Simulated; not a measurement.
```sh
dft run in.yaml --threads 8 --pin off --events-out ev --progress --plain --max-ram 19148MiB
```

```yaml
crystal:
  periodic: [false, false, false]
  atoms:
    - {symbol: B, position_ang: [-2.380084, -0.183042, -0.667646]}
    - {symbol: C, position_ang: [1.069707, -0.308214, -0.585667]}
    - {symbol: F, position_ang: [-2.310066, -0.740252, -1.852019]}
    - {symbol: F, position_ang: [-2.258254, 1.117946, -0.570004]}
    - {symbol: Si, position_ang: [1.307561, 0.507091, 1.083460]}
    - {symbol: Cl, position_ang: [-2.639432, -1.157299, 0.749953]}
    - {symbol: H, position_ang: [2.144215, 1.729586, 0.949217]}
    - {symbol: H, position_ang: [-0.001762, 0.896434, 1.671051]}
    - {symbol: H, position_ang: [1.984903, -0.425112, 2.024315]}
    - {symbol: H, position_ang: [0.573104, 0.367312, -1.286296]}
    - {symbol: H, position_ang: [0.476083, -1.221427, -0.497496]}
    - {symbol: H, position_ang: [2.033824, -0.583121, -1.018967]}
basis:
  gaussian: {orbitals: def2-SVP}
correlation: {method: ccsd_t}
```

Describe the molecule in this file.

It has 12 atoms: 1 carbon, 6 hydrogen, 1 boron, 1 chlorine, 2 fluorine and 1 silicon (CH₆BClF₂Si). Judged by distances it falls into 2 fragments: BClF2, CH6Si. The point group is C1. Coordination: 1 B trigonal planar; 1 C tetrahedral; 1 Si tetrahedral.

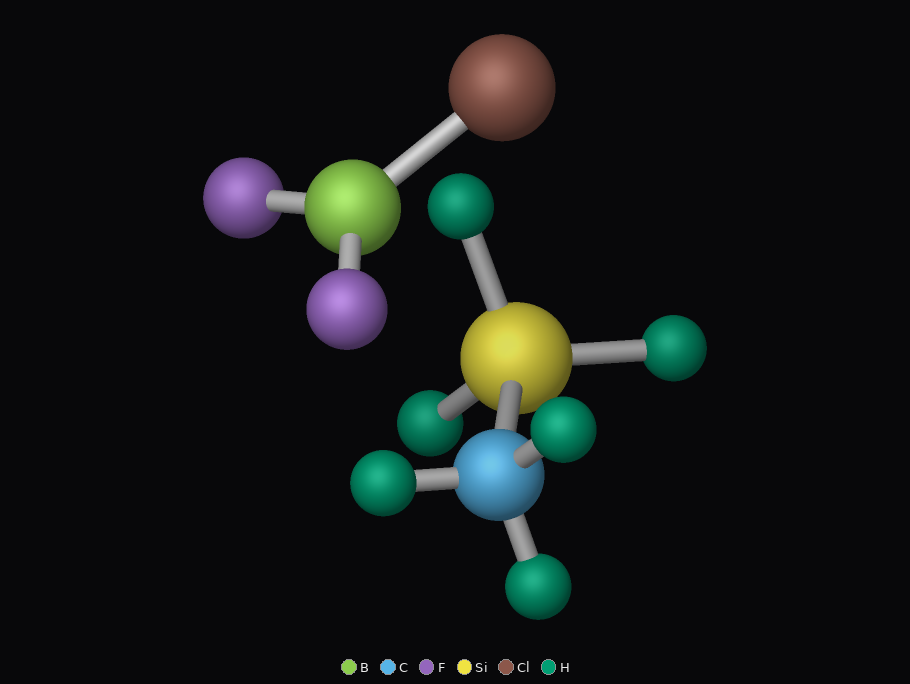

Timing: the CCSD(T)/def2-SVP run behind this (12 atoms in its input) needed 6 s of wall time on 8 threads of Arm Neoverse V2. The host was shared, so the time is rough. The program was a development build.
